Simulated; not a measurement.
**Al4Sb3P: the cell at several levels of theory**

Cell and atoms of an ordered 8-atom cell of Al4Sb3P on the wurtzite lattice (Cm) are relaxed in turn with PBE and r2SCAN. This is a trial cell built on a prototype, not taken from a measured structure, and it needn't be the compound's ground state.

The runs shown are made with an electronic-structure code. PAW datasets, plane waves, zero pressure. No spin polarisation and no zero-point or thermal motion; the cell was built from a prototype and may be hypothetical.

**1. Starting point**

This is the cell as the run starts from it, not yet at rest; its lengths are not the crystal's.

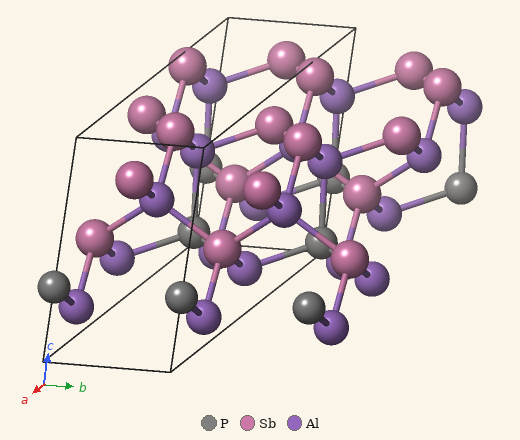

The structure, slightly off an axis: phosphorus grey, antimony pink, aluminium purple. 1×2×1 conventional cells are drawn.

Coordinates:

```cif
data_structure
_symmetry_space_group_name_H-M 'P 1'
_symmetry_Int_Tables_number 1
_cell_length_a 7.7462
_cell_length_b 7.7462
_cell_length_c 7.0067
_cell_angle_alpha 116.889
_cell_angle_beta 116.889
_cell_angle_gamma 30.273
_cell_volume 187.24
loop_
_atom_site_label
_atom_site_type_symbol
_atom_site_fract_x
_atom_site_fract_y
_atom_site_fract_z
_atom_site_occupancy
P1 P 0.00000 0.00000 0.66667 1
Sb1 Sb 0.75000 0.75000 0.08333 1
Al1 Al 0.18750 0.18750 0.85417 1
Al2 Al 0.93750 0.93750 0.27083 1
Sb2 Sb 0.50000 0.50000 0.16667 1
Sb3 Sb 0.25000 0.25000 0.58333 1
Al3 Al 0.68750 0.68750 0.35417 1
Al4 Al 0.43750 0.43750 0.77083 1
```

**2. Relaxing with PBE**

The input, input.yaml:

```yaml
crystal:
  lattice:
    - [7.4775087164, -2.0226661551, 0.0]
    - [7.4775087164, 2.0226661551, 0.0]
    - [-3.2827872465, 0.0, 6.1901089162]
  atoms:
    - { symbol: P, position: [0.0, 0.0, 0.6666666667] }
    - { symbol: Sb, position: [0.75, 0.75, 0.0833333333] }
    - { symbol: Al, position: [0.1875, 0.1875, 0.8541666667] }
    - { symbol: Al, position: [0.9375, 0.9375, 0.2708333333] }
    - { symbol: Sb, position: [0.5, 0.5, 0.1666666667] }
    - { symbol: Sb, position: [0.25, 0.25, 0.5833333333] }
    - { symbol: Al, position: [0.6875, 0.6875, 0.3541666667] }
    - { symbol: Al, position: [0.4375, 0.4375, 0.7708333333] }
kpoints:
  mp_grid: { grid: [6, 6, 4] }
hamiltonian:
  xc: pbe
scf:
  occupations: { method: fermi_dirac, width: 0.02 }
relax:
  f_tol: 0.005
  cell: {}
output:
  write_density: true
  write_potential: true
  elf: true
  volumetric_format: npy
```

The run is started by

```console
$ dft run input.yaml --threads 4 --pin off --max-ram 6451MiB --backend cpu --events-out ev --progress --plain --runs-dir out
```

Output:

```text
Warning: RAYON_NUM_THREADS=4 ignored (pool sized by the plan → 4); use --threads N
Engine: dft, x86_64-unknown-linux-gnu
Pseudopotentials: kind: paw
Pseudopotential: P, paw, valence charge 5, recommended cutoff 420 eV (normal), P.paw
Pseudopotential: Sb, paw, valence charge 15, recommended cutoff 420 eV (normal), Sb.paw
Pseudopotential: Al, paw, valence charge 3, recommended cutoff 420 eV (normal), Al.paw
Functional definition: PBE
  parameter kappa = 0.804
  parameter beta = 0.06672455060314922
  exchange = pbe_x(kappa = kappa, mu = beta*pi^2/3)
  correlation = pbe_c(beta = beta)
Crystal: 8 atoms, lattice volume = 187.245 Å³
Basis set: ecut = 420 eV, 3643 PW (Γ), exchange–correlation on 108×108×96 points (8 copies of the dense FFT grid, shifted against one another)
Bands: 39, of which v1, the nominal top of the filled ones, is band 31 counted from 1 (30 counted from 0)
Symmetry: 2 space group operations
Space group: Cm (ITA 8), of the structure as read, at distance tolerance 5.7e-5 Å
k-points: 47 of 144 (time reversal used)
Non-local potential: P, projectors of the file, l = 0: 2, l = 1: 2, l = 2: 2
Non-local potential: Sb, projectors of the file, l = 0: 2, l = 1: 2, l = 2: 2, l = 3: 2
Non-local potential: Al, projectors of the file, l = 0: 2, l = 1: 2, l = 2: 1
PAW form: soft (Blöchl's): semilocal exchange-correlation on the pseudo side does not see the compensation charge
PAW one-centre angular grid: P, 110 points (default); XC on 64 Gauss nodes
PAW one-centre angular grid: Sb, 590 points (default); XC on 64 Gauss nodes
PAW one-centre angular grid: Al, 110 points (default); XC on 64 Gauss nodes
Initial density: superposition of atomic densities (neutral atoms: chi_scale 0, normalization atom), corrected by the library's trained network
Initial wavefunctions: pseudopotential atomic-orbital guess
Functional: x = pbe(κ = 0.804, μ = 0.2195149727645171), c = pbe(β = 0.06672455060314922)
SCF iter   1: F=—  HF=-22359.122127 eV  |F-HF|=—  |Δ(HF+E_count)|=         —  Δρ=1.26e-3  dr2=7.02e-3  ethr=1.77e-3  ⟨swp⟩=10.4  Hψ=9706  notcnv=0  defer=5
preconditioner: auto → Resta (q_TF=auto, 2.269 Å⁻¹)  ε∞=4.6  [insulator: Δε(μ)=1.040 eV  Ē_g=8.066 eV  σ=0.020 eV  W_gap=1.00  n_scr=38 (ndim 8)  ℏωp=15.4 eV  f_vac=0.003  D(μ)=0.00/eV (n_scr^D=0)  ε∞_Penn≈4.6]
SCF iter   2: F=—  HF=-22359.118033 eV  |F-HF|=—  |Δ(HF+E_count)|=   4.09e-3  Δρ=8.67e-4  dr2=1.97e-3  ethr=1.13e-5  ⟨swp⟩=2.8  Hψ=4073  notcnv=0  defer=140
SCF iter   3: F=—  HF=-22359.117771 eV  |F-HF|=—  |Δ(HF+E_count)|=   2.63e-4  Δρ=3.61e-4  dr2=4.03e-4  ethr=3.18e-6  ⟨swp⟩=3.0  Hψ=3232  notcnv=0  defer=140
SCF iter   4: F=—  HF=-22359.117827 eV  |F-HF|=—  |Δ(HF+E_count)|=   5.68e-5  Δρ=9.81e-5  dr2=2.60e-5  ethr=6.50e-7  ⟨swp⟩=2.4  Hψ=2709  notcnv=0  defer=140
SCF iter   5: F=—  HF=-22359.117856 eV  |F-HF|=—  |Δ(HF+E_count)|=   2.86e-5  Δρ=3.11e-5  dr2=1.63e-6  ethr=4.19e-8  ⟨swp⟩=2.0  Hψ=2444  notcnv=0  defer=140
SCF iter   6: F=-22359.117856 eV  HF=-22359.117856 eV  |F-HF|=4.93e-9  |Δ(HF+E_count)|=   5.48e-7  Δρ=4.96e-6  dr2=6.50e-8  ethr=1.61e-10  ⟨swp⟩=9.4  Hψ=13496  notcnv=0
SCF 1 converged in 6 iterations: F = -22359.117856 eV  dr2 = 6.50e-8
relax step   1: F+E_penalty+E_count = -22359.11785646 eV  Δ(F+E_penalty+E_count) = +0.000e0 eV  max|allowed force component| = 2.255e0 eV/Å  Δτ_max = 0.0000 Å  P = +14.310 GPa  Ω = 187.245 Å³  (6 SCF iters, dr2 threshold 1.00e-7 eV, accepted)
[... from here on, the SCF cycles and remarks between the steps are left out ...]
relax step   2: F+E_penalty+E_count = -22360.89423484 eV  Δ(F+E_penalty+E_count) = -1.776e0 eV  max|allowed force component| = 1.395e-1 eV/Å  Δτ_max = 0.1829 Å  P = +1.869 GPa  Ω = 213.580 Å³  energy of the carried Pulay correction = -5.793e-3 eV  (7 SCF iters, dr2 threshold 8.00e-7 eV, accepted)
relax step   3: F+E_penalty+E_count = -22360.93667155 eV  Δ(F+E_penalty+E_count) = -4.244e-2 eV  max|allowed force component| = 5.236e-2 eV/Å  Δτ_max = 0.0368 Å  P = +0.391 GPa  Ω = 218.775 Å³  energy of the carried Pulay correction = -6.847e-3 eV  (6 SCF iters, dr2 threshold 8.00e-7 eV, accepted)
relax step   4: F+E_penalty+E_count = -22360.93864026 eV  Δ(F+E_penalty+E_count) = -1.969e-3 eV  max|allowed force component| = 1.617e-2 eV/Å  Δτ_max = 0.0088 Å  P = -0.001 GPa  Ω = 220.262 Å³  energy of the carried Pulay correction = -7.144e-3 eV  (5 SCF iters, dr2 threshold 5.95e-7 eV, accepted)
relax step   5: F+E_penalty+E_count = -22360.93896898 eV  Δ(F+E_penalty+E_count) = -3.287e-4 eV  max|allowed force component| = 6.876e-3 eV/Å  Δτ_max = 0.0047 Å  P = -0.005 GPa  Ω = 220.263 Å³  energy of the carried Pulay correction = -7.144e-3 eV  (5 SCF iters, dr2 threshold 3.62e-8 eV, accepted)
relax step   6: F+E_penalty+E_count = -22360.93898452 eV  Δ(F+E_penalty+E_count) = -1.553e-5 eV  max|allowed force component| = 9.284e-4 eV/Å  Δτ_max = 0.0014 Å  P = +0.000 GPa  Ω = 220.252 Å³  energy of the carried Pulay correction = -7.142e-3 eV  (4 SCF iters, dr2 threshold 2.96e-9 eV, accepted)
relax step   7: F+E_penalty+E_count = -22360.95192333 eV  Δ(F+E_penalty+E_count) = -1.294e-2 eV  max|allowed force component| = 1.508e-3 eV/Å  Δτ_max = 0.0000 Å  P = +0.071 GPa  Ω = 220.252 Å³  stress off target by 7.68e-2 GPa  SCF on the basis re-selected at this cell (its energy is not comparable with the rows above)  (6 SCF iters)
relax step   8: F+E_penalty+E_count = -22360.95193273 eV  Δ(F+E_penalty+E_count) = -9.400e-6 eV  max|allowed force component| = 6.797e-4 eV/Å  Δτ_max = 0.0005 Å  P = +0.002 GPa  Ω = 220.529 Å³  energy of the carried Pulay correction = -5.461e-5 eV  (4 SCF iters, dr2 threshold 1.48e-8 eV, accepted)
relax step   9: F+E_penalty+E_count = -22360.95198366 eV  Δ(F+E_penalty+E_count) = -5.093e-5 eV  max|allowed force component| = 6.752e-4 eV/Å  Δτ_max = 0.0000 Å  P = +0.002 GPa  Ω = 220.529 Å³  stress off target by 2.53e-3 GPa  SCF on the basis re-selected at this cell (its energy is not comparable with the rows above)  (7 SCF iters)
basis re-selected at this cell: Δ(F+E_penalty+E_count) = -5.093e-5 eV, ΔP = +0.000 GPa vs the last step (what re-selecting the basis moved, of the pressure what is left beyond the Pulay correction that the steps carried, after the strain that the cell walked since its last selection, with what the two solves' SCF thresholds leave and, on support functions, any second-order correction that the steps lacked; it is no measure of the basis error at this ecutwfc). This SCF's stress stands 2.53e-3 GPa from its target on what of the cell is left free (relax.cell.stress_tol is 5.00e-2 GPa) and its largest allowed force component is 6.75e-4 eV/Å (relax.f_tol is 5.00e-3 eV/Å): within both
SCF converged after 7 iterations
Free energy (F): -22360.951984 eV
Harris-Foulkes:  -22360.951984 eV  (|F-HF|=2.18e-11)
Internal energy: -22360.951983 eV  (E = F + TS)
E sigma→0 (E₀):  -22360.951984 eV
Entropy (-TS):   -0.000000 eV (-0.000 meV/atom)
Fermi energy:    6.223564 eV
--- Per-component energies (eV) ---
  E_band       = -622.925631
  E_kinetic    = 779.402238
  E_local      = -6214.952018  (includes V_loc(G=0)·N_el)
  E_nonlocal   = 1166.330112
  E_hartree    = 2811.958634
  E_xc         = -632.276314
  E_vxc        = -460.977809  (∫ρ·V_xc dr)
  E_paw        = -16170.854057  (= ΣΔE_a)
  E_vpaw       = -1516.645069  (= ΣTr[D̂ρ^β])
  E_aug_tail   = -0.000010  (compensation charges beyond the density's cutoff)
  E_ewald      = -4100.560568
  E_smearing   = -0.000000  (= −TS)
  E_closure    = 0.000000  (closes the sum)
  Σ components = -22360.951984   (vs F -22360.951984, Δ=0.00e0)
--- Forces (eV/Å), atoms counted from 1 ---
  atom   1  P      0.00057877     0.00000000     0.00067524
  atom   2  Sb    -0.00006786    -0.00000000     0.00007794
  atom   3  Al    -0.00030739     0.00000000    -0.00020954
  atom   4  Al    -0.00002655    -0.00000000    -0.00021044
  atom   5  Sb     0.00001109     0.00000000    -0.00026636
  atom   6  Sb    -0.00023572    -0.00000000     0.00016541
  atom   7  Al     0.00003607     0.00000000    -0.00028361
  atom   8  Al     0.00001184    -0.00000000     0.00005200
  max |Σ_I F_I| component: 6.35e-7 eV/Å
--- Stress (GPa, compression-positive) ---
        0.001862      -0.000000      -0.000057
       -0.000000       0.002131       0.000000
       -0.000056       0.000000       0.002523
  P = ⅓ Tr σ = 0.0022 GPa (0.022 kbar)
--- Band table (eV; the first three rows and the last of 47) ---
  k-point 0: bands = ["-22.2769", "-22.2727", "-22.2672", "-22.2575", "-22.2471", "-22.2008", "-22.1965", "-22.1930", "-22.1883", "-22.1837", "-22.1794", "-22.1784", "-22.1677", "-22.1629", "-22.1594", "-5.2258", "-3.9719", "-3.2898", "-3.0654", "0.2238", "0.3185", "0.6069", "3.4164", "3.7690", "4.1000", "4.4313", "4.6885", "4.9908", "5.7004", "5.9856", "6.0075", "6.4330", "7.3165", "7.3438", "7.8858", "8.2260", "8.4784", "8.8948", "9.0029"]
[... 3 lines left out ...]
--- Relaxed structure (7 steps of the walk, 7 accepted, 2 SCFs on fresh bases) ---
  F+E_penalty+E_count = -22360.95198366 eV   max|allowed force component| = 6.752e-4 eV/Å   (the final SCF, on the basis selected at the relaxed cell)
  cell:  # Å, volume = 220.5289 Å³
    - [7.925826640945626, -2.131768698534095, 0.025679596673339047]
    - [7.925826640945626, 2.131768698534095, 0.025679596673339095]
    - [-3.4583501130285863, 7.210754540445235e-17, 6.514852430814093]
  atoms:
    - { symbol: P, position: [-0.00040313013580134394, -0.0004031301358013717, 0.6646830253021078] }
    - { symbol: Sb, position: [0.7461700691843203, 0.7461700691843203, 0.07613270647333373] }
    - { symbol: Al, position: [0.17419205389616585, 0.17419205389616585, 0.8368858150910616] }
    - { symbol: Al, position: [0.9387832468569, 0.9387832468569, 0.29318614694089623] }
    - { symbol: Sb, position: [0.4995086980537627, 0.4995086980537627, 0.16943934694206816] }
    - { symbol: Sb, position: [0.2559135590165911, 0.255913559016591, 0.5900850775417732] }
    - { symbol: Al, position: [0.688161000630634, 0.688161000630634, 0.3566409579326197] }
    - { symbol: Al, position: [0.4476745024974276, 0.44767450249742746, 0.7629469237761393] }
```

Wall time 60 s (4 threads of Intel Xeon Platinum 8375C at 2.90GHz (Ice Lake), shared host); peak memory 0.84 GiB.

Step by step:

| step | energy change (meV/atom) | largest force (eV/Å) | pressure (GPa) | volume (Å³/atom) |
| --- | --- | --- | --- | --- |
| 1 | 0.0 | 2.2546 | 14.31 | 23.406 |
| 2 | -222.0 | 0.1395 | 1.87 | 26.697 |
| 3 | -227.4 | 0.0524 | 0.39 | 27.347 |
| 4 | -227.6 | 0.0162 | 0.00 | 27.533 |
| 5 | -227.6 | 0.0069 | 0.00 | 27.533 |
| 6 | -227.6 | 0.0009 | 0.00 | 27.532 |
| 7 | -229.3 | 0.0015 | 0.07 | 27.532 |
| 8 | -229.3 | 0.0007 | 0.00 | 27.566 |
| 9 | -229.3 | 0.0007 | 0.00 | 27.566 |

Step 7 solves the same cell on a plane-wave basis chosen anew, so the energy can jump there without a move.

The table lists every geometry solved, with passes on a fresh basis, whose energies don't compare exactly with the rows above.

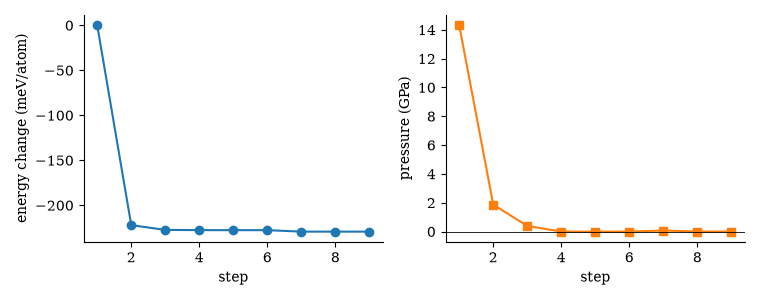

How energy and pressure fell into place.

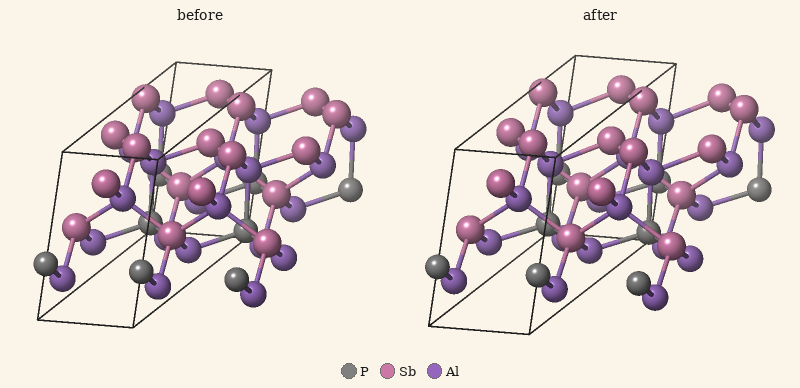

The cell before (left) and after (right), drawn at the same scale.

```
                        before    after    change
                a (Å)   14.955   15.841   +5.93 %
                b (Å)    4.045    4.264   +5.39 %
                c (Å)    7.007    7.376   +5.27 %
                β (°)  117.938  117.704   -0.20 %
     volume (Å³/atom)   23.406   27.566  +17.78 %
shortest distance (Å)    2.477    2.445   -1.32 %
          space group       Cm       Cm      same
```

The maps below are laid out on this run's own conventional cell (a, b, c = 15.841, 4.264, 7.376 Å).

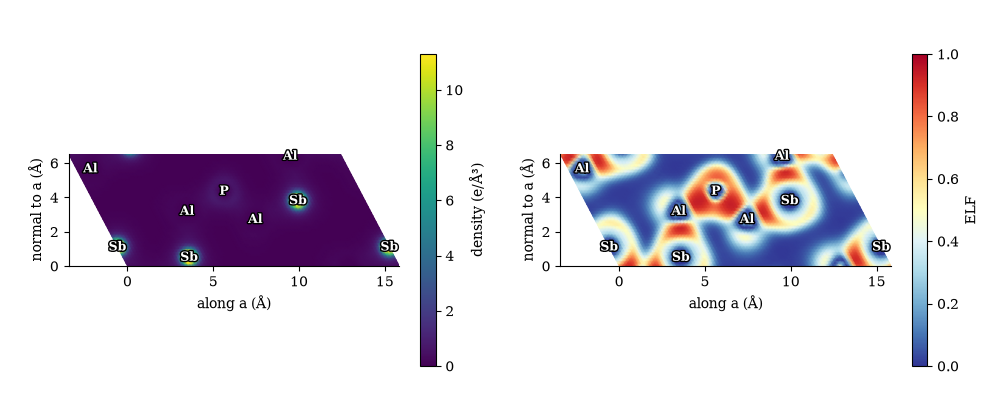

Density (left) and ELF (right) in a lattice plane of the grid's cell (edges 15.84 and 7.38 Å, at 0.500 of the third edge), which holds P and Sb and Al. Only atoms in the plane are labelled; the density scale stops at 11.30 e/Å³. Both are smooth fields of the valence electrons: close to the nuclei they are not physical.

Maxima of ELF outside the ion cores: 0.94 on the P–Al line, 1.1 Å from P; 0.93 on the Al–Sb line, 0.9 Å from Al.

[end of part 1 of 2]
